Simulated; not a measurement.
# Layer-resolved density of states of Te/Nb(110)

The density of states of Te/Nb(110), projected onto the atoms of each layer (LDA, 6 × 6 k-points in the plane). Symbols along the top name the layers, the dashed line is the Fermi level. The brightest or darkest 1 % of values share one colour.

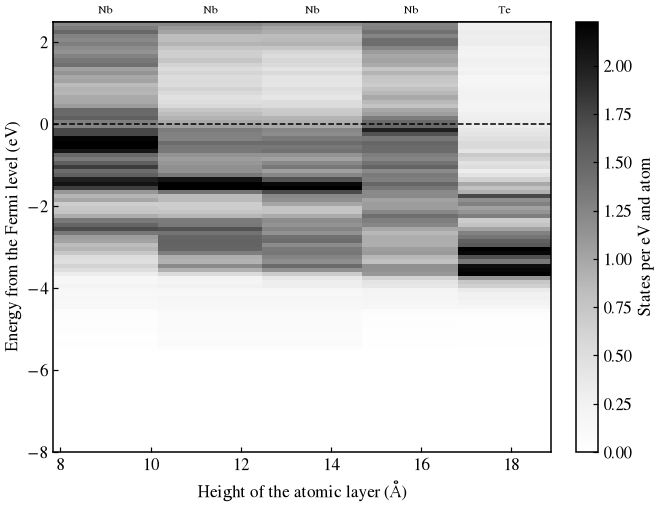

The filled Te states in this window gather around −3.3 eV: 54 % of them lie within 0.75 eV of it. Within 1 eV of the Fermi level the Nb layer at 9.0 Å has the most states, 1.50 per eV and atom, and the Te layer at 17.9 Å (one atom a cell, where full layers have four) the fewest, 0.37. There is one Te atom to 30.8 Å² of surface. Te sits on the upper face alone, in hollows; whether it would rather sit elsewhere isn't told here. The lower face is bare. Only some of the empty bands were computed, so the map stops below the last of them and may lack states near its top. Spin–orbit coupling is left out.

Run time: 5.9 min on 4 threads of Arm Neoverse V2, shared host (relaxation of atoms and DOS, LDA, Nb16Te, 17 atoms, k-mesh 6×6×1, cutoff 420 eV).
